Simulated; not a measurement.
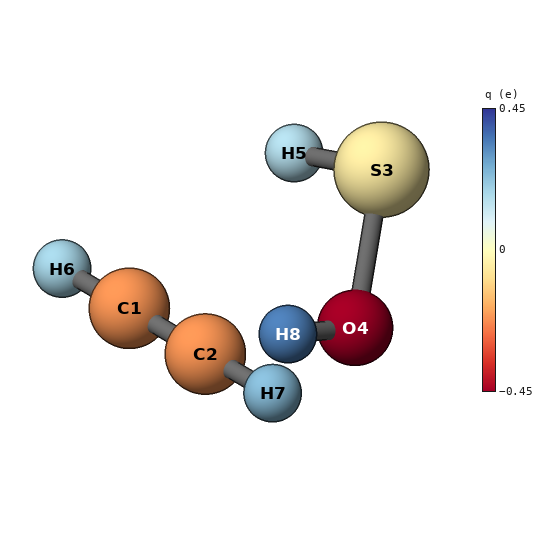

Atoms are coloured by their Mulliken charges. The geometry was computed by an optimisation with PBE0-D4/def2-TZVP. No frequency run is at hand to confirm it as a minimum. Level of theory: RKS PBE0-D4/def2-TZVP.

### Which atom carries the highest charge (most positive or least negative)?

H8 (0.34 e).

### And the lowest?

O4 (−0.45 e).

Give the Mulliken charges atom by atom.

```
atom  value (e)
  C1      −0.21
  C2      −0.21
  S3      −0.05
  O4      −0.45
  H5       0.16
  H6       0.18
  H7       0.23
  H8       0.34
```

Mulliken values depend strongly on the basis set and can even reverse the polarity of a bond.

Time and hardware: the PBE0-D4/def2-TZVP run behind this (8 atoms in its input) needed 26 s of wall time on 2 threads of Arm Neoverse V2. The host was shared, so the time is rough. The program was a development build.
